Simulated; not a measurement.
# Simulated STM of 1T-MnSTe, 2 layers, AA

Wanted: filled- and empty-state images of 1T-MnSTe, 2 layers, AA.

Program: an electronic-structure code. Level of theory: plane-wave DFT, r2SCAN-D4, built-in PAW, in the first sound run; inputs show where later runs differ. Results are calculated unless marked as measured.

In doubt: warnings of the run leave room for a lower electronic state, so energies may not be the lowest and differences between runs may mislead.

### Step 1. The starting structure

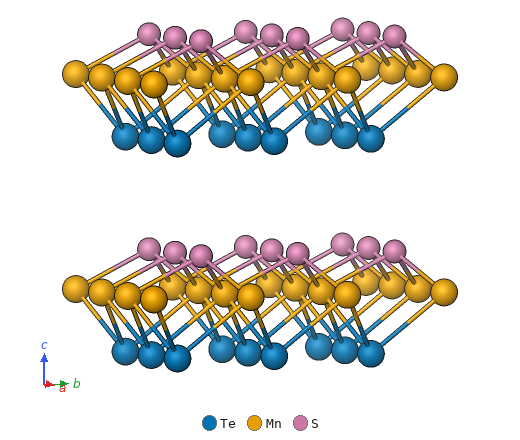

The starting structure, seen from the side, with the c axis up (tellurium blue, manganese orange, sulfur pink). 3×3×1 cells are drawn. Some periodic images of atoms are drawn too.

The cell holds 6 atoms: 2 Te, 2 Mn and 2 S. Cell: a = 3.555 Å, b = 3.555 Å, c = 48.372 Å, α = 90.0°, β = 90.0°, γ = 120.0°. Vacuum lies along c.

### Step 2. Relaxing the slab

The starting cell is a guess, so the in-plane lattice and the atoms are relaxed first, with the slab cut off from its images along the normal.

input.yaml reads:

```yaml
crystal:
  lattice:
    - [3.555203, 0.0, 0.0]
    - [-1.7776015, 3.0788961136, 0.0]
    - [0.0, 0.0, 48.3723000381]
  atoms:
    - { symbol: Te, position: [0.6666666667, 0.3333333333, 0.4103588207] }
    - { symbol: Mn, position: [0.0, 0.0, 0.4450416938], spin: 4.0 }
    - { symbol: S, position: [0.3333333333, 0.6666666667, 0.4674400432] }
    - { symbol: Te, position: [0.6666666667, 0.3333333333, 0.5325599568] }
    - { symbol: Mn, position: [0.0, 0.0, 0.5672428298], spin: -4.0 }
    - { symbol: S, position: [0.3333333333, 0.6666666667, 0.5896411793] }
  periodic: [true, true, false]
magnetization:
  spin_polarized: true
kpoints:
  mp_grid: { grid: [9, 9, 1] }
hamiltonian:
  xc: r2scan
  dispersion: d4
scf:
  occupations: { method: fermi_dirac, width: 0.05 }
  convergence: { dr2_threshold: 1.0e-09 }
relax:
  f_tol: 0.015
  max_steps: 90
  cell: {}
output:
  write_potential: true
  write_density: true
  volumetric_format: npy
```

Started as:

```
dft run input.yaml --threads 4 --pin off --max-ram 6144MiB --backend cpu --events-out ev --progress --plain --runs-dir out
```

Numbers of over 12 decimals in the logs are rounded to 6 here.

Log:

```text
Warning: relax.cell: scf.convergence.dr2_threshold = 1e-9 eV is looser than the 1.72089992507e-10 eV advised for a relaxation that steers and ends on the stress (1e-10 eV for each atom of the cell: 6, times the square of relax.cell.stress_2d_tol = 0.05 N/m over 18.7 Å (the atoms' height at the walk's start and 5 Å past either face), 2.678e-2 GPa, over a crystal's default 0.05). What an SCF threshold leaves in a stress goes as its square root, and in the free energy as the threshold itself, and one threshold admits the most on a small cell: [figures from the program's tests cut] Set scf.convergence.dr2_threshold to 1.72089992507e-10 eV or tighter. [rest of the remark cut]
Engine: dft, aarch64-unknown-linux-gnu
Pseudopotentials: kind: paw
Pseudopotential: Te, paw, valence charge 16, recommended cutoff 500 eV (meta_gga), Te.paw
Pseudopotential: Mn, paw, valence charge 15, recommended cutoff 500 eV (meta_gga), Mn.paw
Pseudopotential: S, paw, valence charge 6, recommended cutoff 500 eV (meta_gga), S.paw
Functional definition: r2SCAN
  parameter k0 = 0.174
  parameter k1 = 0.065
  parameter a1 = 4.9479
  exchange = r2scan_x(k0 = k0, k1 = k1, a1 = a1)
  correlation = r2scan_c
Crystal: 6 atoms, lattice volume = 529.488 Å³
Basis set: ecut = 500 eV, 13569 PW (Γ), exchange–correlation on 108×108×1440 points (64 copies of the dense FFT grid, shifted against one another)
Bands: 50, of which v1, the nominal top of the filled ones, is band 37 counted from 1 (36 counted from 0)
Symmetry: 6 space group operations
Space group: P3m1 (ITA 156), of the structure as read, at distance tolerance 8.1e-5 Å
Magnetic group: BNS 156.49 (UNI 1279), of the structure as read, at distance tolerance 8.1e-5 Å
k-points: 12 of 81 (time reversal used)
Non-local potential: Te, projectors of the file, l = 0: 2, l = 1: 2, l = 2: 2, l = 3: 2
Non-local potential: Mn, projectors of the file, l = 0: 3, l = 1: 2, l = 2: 3, l = 3: 1
Non-local potential: S, projectors of the file, l = 0: 2, l = 1: 2, l = 2: 2
PAW form: soft (Blöchl's): semilocal exchange-correlation on the pseudo side does not see the compensation charge
PAW frozen core: Te, regenerated for the run's functional (the file was generated under x = pbe(κ = 0.804, μ = 0.219515), c = pbe(β = 0.066725))
PAW frozen core: Mn, regenerated for the run's functional (the file was generated under x = pbe(κ = 0.804, μ = 0.219515), c = pbe(β = 0.066725))
PAW frozen core: S, regenerated for the run's functional (the file was generated under x = pbe(κ = 0.804, μ = 0.219515), c = pbe(β = 0.066725))
PAW one-centre angular grid: Te, 590 points (default); XC on 160 Gauss nodes
PAW one-centre angular grid: Mn, 590 points (default); XC on 160 Gauss nodes
PAW one-centre angular grid: S, 302 points (default); XC on 160 Gauss nodes
Initial density: superposition of atomic densities (neutral atoms: chi_scale 0, normalization atom)
Starting moments: Σ|m| = 8 μB on 2 of 6 sites
Starting magnetic order: compensated ferrimagnet; no operation exchanges its spin sublattices
Initial wavefunctions: pseudopotential atomic-orbital guess
Functional: x = r2scan, c = r2scan; τ floored in thin density (d = 2e-4 eV/Å³)
SCF iter   1: F=—  HF=-23612.536716 eV  |F-HF|=—  |Δ(HF+E_count)|=         —  Δρ=1.12e-2 (↑1.11e-2 ↓1.12e-2)  dr2=5.59e0  dr2_τ=3.07e-2  dr2_m=2.02e-1  M=0.003 μB ∫|m|=8.364 μB  β_m=0.30  ethr=3.10e-3  ⟨swp⟩=16.0  Hψ=8480  notcnv=0  defer=23
Mixer restart at iter 1: flushing history
preconditioner: auto → Resta (q_TF=auto, 1.965 Å⁻¹)  ε∞=2.1  [insulator: Δε(μ)=0.165 eV  Ē_g=9.680 eV  σ=0.050 eV  W_gap=0.56  n_scr=30 (ndim 8)  ℏωp=9.9 eV  f_vac=0.738  D(μ)=2.36/eV (n_scr^D=12)  ε∞_Penn≈2.1  vacuum switching on, ρ_ref=6.8e-3 e/Å³]
spin=Collinear: Resta preconditioning applied to the charge; magnetization (m = ρ↑ − ρ↓) channel mixes plain (no charge-response kernel on spin).
SCF iter   2: F=—  HF=-23613.492093 eV  |F-HF|=—  |Δ(HF+E_count)|=   9.55e-1  Δρ=1.27e-2 (↑1.27e-2 ↓1.16e-2)  dr2=7.18e1  dr2_τ=3.20e-2  dr2_m=3.00e-1  M=1.403 μB ∫|m|=8.531 μB  β_m=0.30  ethr=3.10e-3  ⟨swp⟩=4.2  Hψ=2263  notcnv=0  defer=138  κ⁻¹=1.0e0(r=1)
preconditioner: auto → LDOS  [metal: Δε(μ)=0.036 eV  Ē_g=9.156 eV  σ=0.050 eV  W_gap=0.18  n_scr=30 (ndim 8)  ℏωp=9.9 eV  f_vac=0.739  D(μ)=2.94/eV (n_scr^D=14)]
spin=Collinear: LDOS preconditioning applied to the charge; magnetization (m = ρ↑ − ρ↓) channel mixes plain (no charge-response kernel on spin).
SCF iter   3: F=—  HF=-23612.685847 eV  |F-HF|=—  |Δ(HF+E_count)|=   8.06e-1  Δρ=7.26e-3 (↑7.26e-3 ↓7.19e-3)  dr2=1.21e0  dr2_τ=3.21e-3  dr2_m=1.11e-1  M=0.157 μB ∫|m|=8.321 μB  β_m=0.78  ethr=3.10e-3  ⟨swp⟩=3.3  Hψ=1897  notcnv=0  defer=130  κ⁻¹=1.6e-3(r=2)
SCF iter   4: F=—  HF=-23613.021509 eV  |F-HF|=—  |Δ(HF+E_count)|=   3.36e-1  Δρ=3.11e-3 (↑3.11e-3 ↓2.24e-3)  dr2=3.31e-1  dr2_τ=1.14e-3  dr2_m=1.10e-2  M=0.200 μB ∫|m|=8.236 μB  β_m=0.48  ethr=1.64e-3  ⟨swp⟩=3.7  Hψ=2448  notcnv=0  defer=146  κ⁻¹=2.1e-4(r=3)
SCF iter   5: F=—  HF=-23613.111069 eV  |F-HF|=—  |Δ(HF+E_count)|=   8.96e-2  Δρ=1.69e-3 (↑1.69e-3 ↓1.16e-3)  dr2=2.47e-2  dr2_τ=4.05e-4  dr2_m=6.47e-3  M=0.115 μB ∫|m|=8.148 μB  β_m=1.00  ethr=4.47e-4  ⟨swp⟩=3.0  Hψ=2021  notcnv=0  defer=144  κ⁻¹=1.3e-4(r=4)
SCF iter   6: F=—  HF=-23613.167192 eV  |F-HF|=—  |Δ(HF+E_count)|=         —  Δρ=1.89e-3 (↑1.89e-3 ↓1.73e-3)  dr2=8.18e-3  dr2_τ=2.63e-4  dr2_m=1.48e-2  M=0.092 μB ∫|m|=7.911 μB  β_m=1.00  ethr=3.34e-5  ⟨swp⟩=3.0  Hψ=2311  notcnv=0  defer=144  κ⁻¹=1.3e-4(r=4)
SCF iter   7: F=—  HF=-23613.168588 eV  |F-HF|=—  |Δ(HF+E_count)|=   1.40e-3  Δρ=6.92e-4 (↑6.92e-4 ↓6.50e-4)  dr2=2.85e-3  dr2_τ=4.57e-5  dr2_m=1.58e-3  M=0.101 μB ∫|m|=7.831 μB  β_m=1.00  ethr=1.11e-5  ⟨swp⟩=2.5  Hψ=2199  notcnv=0  defer=144  κ⁻¹=4.2e-5(r=5)
SCF iter   8: F=—  HF=-23613.178301 eV  |F-HF|=—  |Δ(HF+E_count)|=   9.71e-3  Δρ=2.74e-4 (↑2.65e-4 ↓2.74e-4)  dr2=8.58e-4  dr2_τ=7.59e-6  dr2_m=1.30e-4  M=0.108 μB ∫|m|=7.767 μB  β_m=1.00  ethr=3.85e-6  ⟨swp⟩=3.2  Hψ=2335  notcnv=0  defer=144  κ⁻¹=1.6e-6(r=6)
SCF iter   9: F=—  HF=-23613.187766 eV  |F-HF|=—  |Δ(HF+E_count)|=   9.46e-3  Δρ=8.01e-5 (↑8.01e-5 ↓7.93e-5)  dr2=1.10e-4  dr2_τ=1.67e-6  dr2_m=8.24e-6  M=0.116 μB ∫|m|=7.724 μB  β_m=1.00  ethr=1.16e-6  ⟨swp⟩=3.0  Hψ=2651  notcnv=0  defer=144  κ⁻¹=1.9e-7(r=7)
SCF iter  10: F=—  HF=-23613.189400 eV  |F-HF|=—  |Δ(HF+E_count)|=   1.63e-3  Δρ=5.51e-5 (↑4.83e-5 ↓5.51e-5)  dr2=2.39e-5  dr2_τ=2.55e-7  dr2_m=5.36e-6  M=0.116 μB ∫|m|=7.725 μB  β_m=1.00  ethr=1.48e-7  ⟨swp⟩=3.1  Hψ=2504  notcnv=0  defer=144  κ⁻¹=4.2e-8(r=8)
[...]
SCF iter  10: F=—  HF=-23613.282234 eV  |F-HF|=—  |Δ(HF+E_count)|=   6.72e-8  Δρ=2.50e-7 (↑2.28e-7 ↓2.50e-7)  dr2=4.94e-9  dr2_τ=2.81e-11  dr2_m=5.58e-11  M=0.121 μB ∫|m|=8.054 μB  β_m=1.00  ethr=3.11e-11  ⟨swp⟩=1.9  Hψ=1474  notcnv=0  κ⁻¹=1.5e-5(r=8)
SCF iter  11: F=—  HF=-23613.282234 eV  |F-HF|=—  |Δ(HF+E_count)|=   1.40e-8  Δρ=9.23e-8 (↑9.23e-8 ↓5.59e-8)  dr2=1.32e-10  dr2_τ=7.31e-13  dr2_m=1.00e-11  M=0.121 μB ∫|m|=8.054 μB  β_m=1.00  ethr=6.68e-12  ⟨swp⟩=2.3  Hψ=1586  notcnv=0  κ⁻¹=4.1e-5(r=8)
iter 12 met the thresholds in force, and the SCF goes on: an eigenvalue changes by 7.09 meV, over its tolerance of 1.10 meV (output.eigenvalues, Limitations)
SCF iter  12: F=-23613.282234 eV  HF=-23613.282234 eV  |F-HF|=6.18e-10  |Δ(HF+E_count)|=  7.79e-10  Δρ=8.96e-8 (↑7.58e-8 ↓8.96e-8)  dr2=1.82e-10  dr2_τ=4.88e-13  dr2_m=1.87e-12  M=0.121 μB ∫|m|=8.054 μB  β_m=1.00  ethr=1.00e-12  ⟨swp⟩=14.0  Hψ=8553  notcnv=0  κ⁻¹=3.6e-5(r=8)
iter 13 met the thresholds in force, and the SCF goes on: an eigenvalue changes by 5.20 meV, over its tolerance of 1.10 meV (output.eigenvalues, Limitations)
SCF iter  13: F=-23613.282234 eV  HF=-23613.282234 eV  |F-HF|=2.15e-10  |Δ(HF+E_count)|=  2.84e-10  Δρ=7.06e-8 (↑6.21e-8 ↓7.06e-8)  dr2=1.64e-10  dr2_τ=3.31e-13  dr2_m=5.60e-13  M=0.121 μB ∫|m|=8.054 μB  β_m=1.00  ethr=1.00e-12  ⟨swp⟩=8.0  Hψ=5920  notcnv=0
Mixer restart at iter 13: flushing history
SCF iter  14: F=-23613.282234 eV  HF=-23613.282234 eV  |F-HF|=2.94e-9  |Δ(HF+E_count)|=  6.04e-10  Δρ=9.47e-8 (↑5.79e-8 ↓9.47e-8)  dr2=2.69e-9  dr2_τ=6.78e-13  dr2_m=9.27e-12  M=0.121 μB ∫|m|=8.054 μB  β_m=1.00  ethr=1.00e-12  ⟨swp⟩=1.0  Hψ=1201  notcnv=0  κ⁻¹=1.0e0(r=1)
SCF iter  15: F=-23613.282234 eV  HF=-23613.282234 eV  |F-HF|=1.42e-10  |Δ(HF+E_count)|=  1.06e-10  Δρ=5.66e-8 (↑4.63e-8 ↓5.66e-8)  dr2=3.51e-10  dr2_τ=2.65e-13  dr2_m=1.27e-12  M=0.121 μB ∫|m|=8.054 μB  ethr=1.00e-12  ⟨swp⟩=9.2  Hψ=6148  notcnv=0
SCF 6 converged in 15 iterations: F = -23613.282234 eV  dr2 = 3.51e-10
relax step   6: F+E_penalty+E_count = -23613.28223394 eV  Δ(F+E_penalty+E_count) = -9.178e-5 eV  max|allowed force component| = 3.884e-3 eV/Å  Δτ_max = 0.0000 Å  P = -0.003 N/m  Ω = 530.754 Å³  fix = [c, alpha, beta]  reactions: c -0.000 N/m  stress off target by 3.24e-3 N/m on what of the cell is left free  SCF on the basis re-selected at this cell (its energy is not comparable with the rows above)  (15 SCF iters)
basis re-selected at this cell: Δ(F+E_penalty+E_count) = -9.178e-5 eV, ΔP = +0.001 N/m vs the last step (what re-selecting the basis moved, of the pressure what is left beyond the Pulay correction that the steps carried, after the strain that the cell walked since its last selection, with what the two solves' SCF thresholds leave and, on support functions, any second-order correction that the steps lacked; it is no m [...]
WARN: The output density's exchange-correlation potential varies sharply where the density is thin. Do not read a vacuum level from v_tot or v_xc, or from such a field of the output density. On a cell that repeats whose density bears no net charge and no dipole along the vacuum's axis use v_es (v_loc + v_h of the components); under efield.dipole_correction with no amplitude use v_es + v_field, which holds any externa [...]
WARN: an SCF from ferromagnetic starting moments (0.00, -4.00, 0.00, 0.00, -4.00, 0.00 Bohr magnetons, atom by atom) was not made, by what the run has read of turns of its moments that order reads lower: the deck asks for what bars it, or types moments that do (magnetization.spin_polarized, in the input reference, names some of the keys), or the run goes by scf.lower_state_search: light, the default, which as a rule tries one only behind a close that has lost an order of both signs, or on which an open d or half-filled 4f shell of a PAW file has lost a moment that was set nearer to Hund's than to what is left; [rest of the remark cut]
SCF converged after 15 iterations
Stability not checked: this state was not tested for a lower state beside it, because the mixer in use, unlike msr1, does not test its closes by its own steps (another_mixer; see scf.mixing.algorithm and scf.lower_state_search)
an eigenvalue changed by more than its tolerance at an iteration that met the thresholds in force, so the SCF went on 2 times, its first undamped step at iteration 13: the last check found none over its tolerance
Magnetization: 0.1212 μB (37.0606 up, 36.9394 down)
Absolute magnetization: 8.0574 μB (∫|ρ↑−ρ↓|, with the PAW one-centre terms)
Spin contamination: 3.6766 ħ² per cell (⟨S²⟩ above its minimum at these occupations)
Per-site moments (μB) at R_I (Å): [(-0.189401, 1.114397), (3.328741, 0.974895), (-0.043570, 0.974895), (0.190606, 1.110588), (-3.253333, 0.973604), (0.062161, 0.973604)]
Free energy (F): -23613.282234 eV
Harris-Foulkes:  -23613.282234 eV  (|F-HF|=1.42e-10)
Internal energy: -23613.265751 eV  (E = F + TS)
E sigma→0 (E₀):  -23613.273993 eV
Entropy (-TS):   -0.016483 eV (-2.747 meV/atom)
Fermi energy:    -5.324554 eV
--- Per-component energies (eV) ---
  E_band       = -2280.851751
  E_kinetic    = 1176.164427
  E_local      = -381753.176497  (includes V_loc(G=0)·N_el)
  E_nonlocal   = -70.976862
  E_hartree    = 190240.622747
  E_xc         = -631.061568
  E_vxc        = -731.933908  (∫ρ·V_xc dr)
  E_paw        = -13216.060331  (= ΣΔE_a)
  E_vpaw       = -1426.668657  (= ΣTr[D̂ρ^β])
  E_aug_tail   = -0.000084  (compensation charges beyond the density's cutoff)
  E_vtau       = 44.493664  (kinetic-family band-sum trace: ∫τ·v_τ [+ j·A + Jᵃ·Aᵃ] dr)
  E_ewald      = 180642.173843
  E_disp       = -0.735517  (pairwise vdW)
  E_core_change = -0.215909  (= ΣΔE_core)
  E_smearing   = -0.016483  (= −TS)
  E_closure    = -0.000000  (closes the sum)
  Σ components = -23613.282234   (vs F -23613.282234, Δ=0.00e0)
--- Forces (eV/Å), atoms counted from 1 ---
  atom   1  Te     0.00000000     0.00000000     0.00284187
  atom   2  Mn     0.00000000     0.00000000     0.00344132
  atom   3  S      0.00000000     0.00000000    -0.00388590
  atom   4  Te     0.00000000     0.00000000    -0.00196585
  atom   5  Mn     0.00000000     0.00000000     0.00185180
  atom   6  S      0.00000000     0.00000000    -0.00229398
  max |Σ_I F_I| component: 1.07e-5 eV/Å
--- 2D stress c σ (N/m, compression-positive) ---
       -0.003241      -0.000000       0.000000
       -0.000000      -0.003241       0.000000
        0.000000       0.000000      -0.000000
  P = ½ c Tr σ = -0.0032 N/m
--- Band table (eV; the first three rows and the last of 24) ---
  k-point 0 ↑: bands = [... 33 lower, -5.0656, -5.0656, -4.6753, -4.6753, -4.2144, -4.2144, -3.4507, -3.0287, ... 9 higher]
  k-point 1 ↑: bands = [... 33 lower, -5.7863, -5.4312, -5.2835, -5.1888, -4.1508, -3.9951, -3.7598, -3.2438, ... 9 higher]
  k-point 2 ↑: bands = [... 33 lower, -6.6632, -5.9980, -5.9146, -5.7324, -5.0657, -4.2009, -3.6128, -3.4265, ... 9 higher]
  k-point 11 ↓: bands = [... 33 lower, -7.8013, -7.7861, -7.6523, -7.2924, -5.5081, -4.2431, -3.7875, -3.7696, ... 9 higher]
  the weakly bound empty levels are not read free of the cell's end (no_gap_told)
--- Relaxed structure (5 steps of the walk, 5 accepted, 1 SCFs on fresh bases) ---
  F+E_penalty+E_count = -23613.28223394 eV   max|allowed force component| = 3.884e-3 eV/Å   (the final SCF, on the basis selected at the relaxed cell)
  cell:  # Å, volume = 530.7536 Å³
    - [3.559449, 0, 0]
    - [-1.779725, 3.082573, 0]
    - [0, 0, 48.3723000381]
  atoms:
    - { symbol: Te, position: [0.666667, 0.333333, 0.405776] }
    - { symbol: Mn, position: [-3.0341300383039246e-18, 0, 0.442029] }
    - { symbol: S, position: [0.333333, 0.666667, 0.466158] }
    - { symbol: Te, position: [0.666667, 0.333333, 0.534136] }
    - { symbol: Mn, position: [2.8711335120792576e-18, 0, 0.570094] }
    - { symbol: S, position: [0.333333, 0.666667, 0.594092] }
```

Wall time 5.6 min (4 threads of Arm Neoverse V2, shared host); peak memory 2.4 GiB.

Relaxation path:

```
step  energy less that of the first step (eV)  largest force component (eV/Å)  volume (Å³)
   1                                   0.0000                          0.7049       529.49
   2                                  -0.0687                          0.4568       527.21
   3                                  -0.0839                          0.1448       531.94
   4                                  -0.0915                          0.0694       531.34
   5                                  -0.0922                          0.0039       530.75
  6*                                  -0.0923                          0.0039       530.75
```

Relaxation steps marked * repeat the geometry before them on a plane-wave basis chosen anew for their cell, so energy and pressure can jump there.

Forces are held to the 6 operations that the run works with; a distortion that breaks them can't arise in this run.

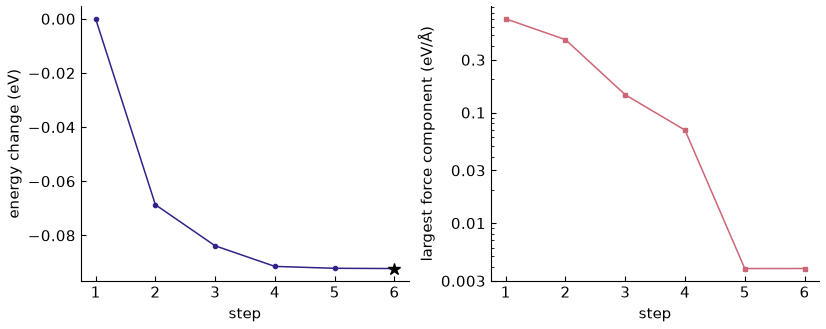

Energy and largest force along the relaxation. Stars mark steps on a basis chosen anew.

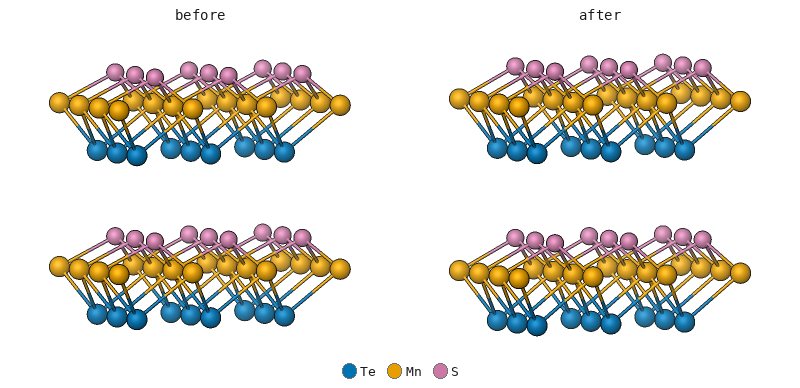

Before and after, at one scale.

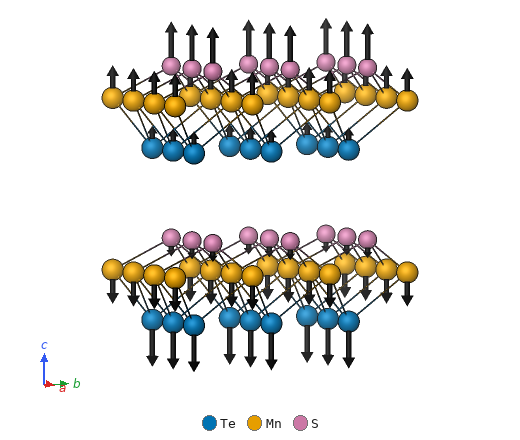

Displacements in the relaxation, exaggerated, measured against the changing cell; the longest in the cell stands for 0.22 Å. 3×3×1 cells are drawn. Some periodic images of atoms are drawn too.

| cell as run | before | after | change |
| --- | --- | --- | --- |
| a (Å) | 3.555 | 3.559 | +0.1 % |
| b (Å) | 3.555 | 3.559 | +0.1 % |

The atoms that moved most (Å, along periodic axes as changes of fractional coordinates times the final cell, across vacuum about the mean position):

```csv
atom,dx,dy,dz,length
Te1,0.000,0.000,-0.222,0.222
S6,0.000,0.000,0.215,0.215
Mn2,0.000,0.000,-0.146,0.146
Mn5,0.000,0.000,0.138,0.138
Te4,0.000,0.000,0.076,0.076
S3,0.000,0.000,-0.062,0.062
```

Final coordinates:

```xyz
6
Lattice="3.5594 0.0000 0.0000 -1.7797 3.0826 0.0000 0.0000 0.0000 48.3723" Properties=species:S:1:pos:R:3
Te    1.7797    1.0275   19.6283
Mn    0.0000    0.0000   21.3820
S     0.0000    2.0550   22.5491
Te    1.7797    1.0275   25.8374
Mn    0.0000    0.0000   27.5768
S     0.0000    2.0550   28.7376
```

This step gave:

```
energy at zero smearing : -23613.2740 eV
total moment            : 0.1212 μB
site moments            : -0.1894, 3.329, -0.04357, 0.1906, -3.253, 0.06216 μB
```

Site moment by atom:

| atom | site moment (μB) |
| --- | --- |
| Te1 | -0.19 |
| Mn2 | 3.33 |
| S3 | -0.04 |
| Te4 | 0.19 |
| Mn5 | -3.25 |
| S6 | 0.06 |

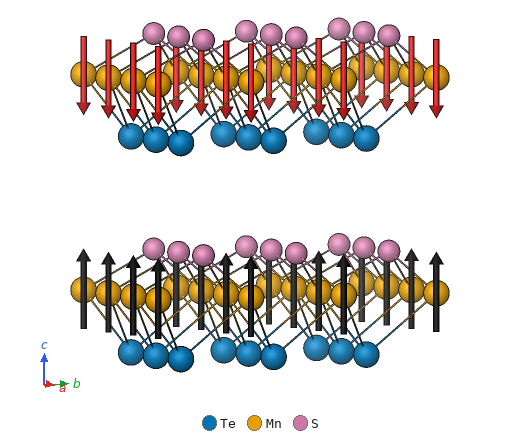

Site moment as arrows, the longest 3.33 μB. Up and down stand for the sign. Arrows give size and sign along the axis of quantisation, drawn up and down the page. The two directions have two colours. 3×3×1 cells are drawn. Some periodic images of atoms are drawn too.

The lattice constant a goes from 3.555 to 3.559 Å.

(Part 1 of 3 ends here.)

[Logs are printed without paths, hosts, clocks, repeated set-up lines and the standing remarks that a program may print on its own settings, such as how far it seeks lower states.]

[Hosts, paths, dates, database ids (printed as entryN), source tags and the programs' standing remarks are cut or masked in the printed files.]
